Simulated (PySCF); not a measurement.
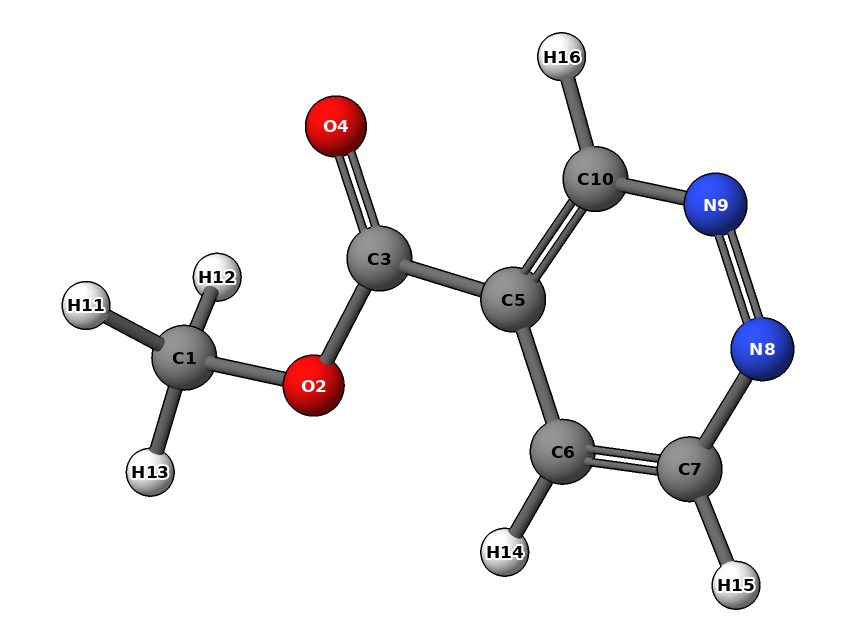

The questions are on isotropic NMR shieldings of the H atoms. The computed structure is the end point of a PBE0-D3(BJ)/def2-SVP optimisation. No frequency run is at hand to confirm it as a minimum. Method: GIAO PBE0/pcSseg-1 NMR shielding, non-relativistic, IEF-PCM chloroform (PySCF 2.14.0).

List the isotropic NMR shieldings of the H atoms.

| atom | σ (ppm) |
| --- | --- |
| H11 | 27.25 |
| H12 | 27.06 |
| H13 | 27.19 |
| H14 | 23.18 |
| H15 | 21.49 |
| H16 | 21.28 |

The PBE0/pcSseg-1 NMR shielding run behind this (16 atoms in its input) took 49 s of wall time on one thread (processor not recorded).
